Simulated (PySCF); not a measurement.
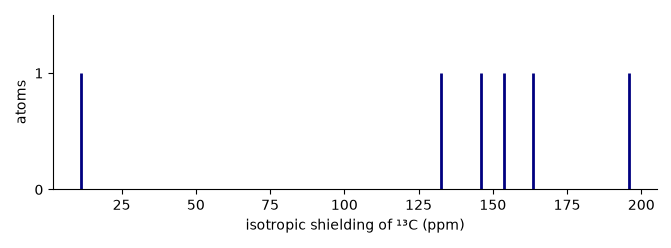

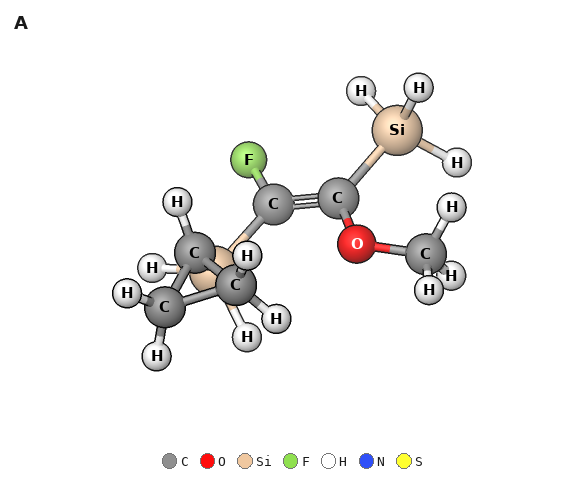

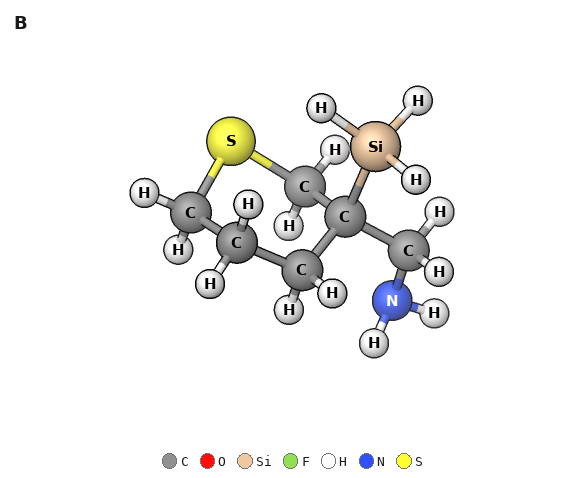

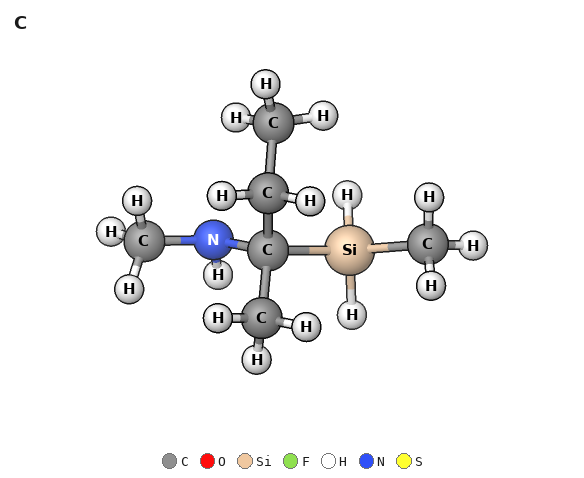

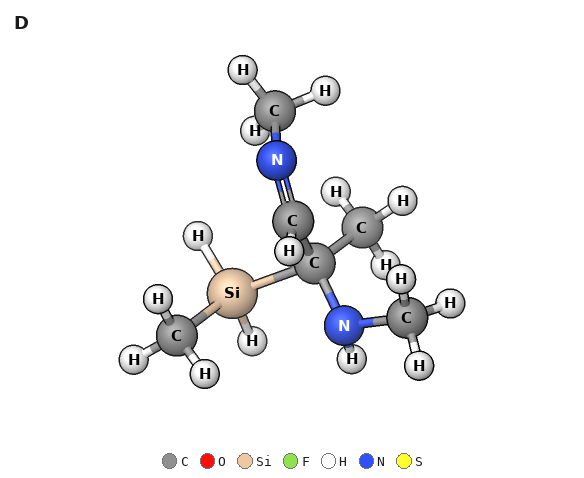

The sticks are computed shieldings of one of the molecules, for one fixed geometry (GFN2-xTB) with near-equal lines merged to their mean. Low shielding means a high chemical shift. Method: GIAO PBE0/pcSseg-1 NMR shielding, non-relativistic, gas phase (PySCF 2.14.0).

Match the spectrum to a structure.

Answer. D, `C/N=C\[C@@](C)(NC)[SiH2]C`. Its 6 C atoms give lines at 11.2, 132.5, 145.9, 153.9, 163.6, 196.0 ppm.

The geometry is semi-empirical. Around Si such bond lengths and angles can be off by a tenth of an ångström or more and by several degrees, and values that hang on the shape move with them.

Time and hardware: 4 timed runs behind this (PBE0/pcSseg-1 NMR shielding; inputs of 23 to 25 atoms) needed 55 to 88 s of wall time each, on one thread of Arm Neoverse V1. The hosts were shared with other jobs, which can slow a run.
